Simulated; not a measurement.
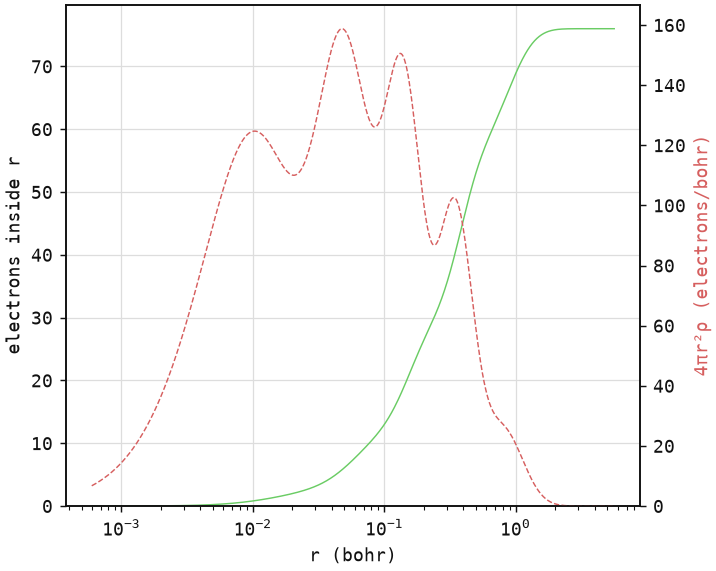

The polonium ion Po⁸⁺ in the configuration [Xe] 4f14 5d8 (5d3/2: 4, 5d5/2: 4). All numbers are computed, not measured: Dirac Kohn-Sham, PBE, spin-unpolarised, spherical densities, finite nucleus (the in-house radial solver).

The plot shows the number of electrons inside radius r (solid) and the radial density 4πr²ρ (dashed).

> Describe it and give its main numbers.

The count levels off at 76 electrons. Half of them lie within 0.325 bohr, 90 % within 0.981 bohr and 99 % within 1.64 bohr. The radial density has minima at 0.0205, 0.0852 and 0.241 bohr, where the count stands at 2.0, 11.0 and 30.1; these part the shells that the density resolves.

Time and hardware: the run behind this needed 0.12 s on one thread (processor not recorded).
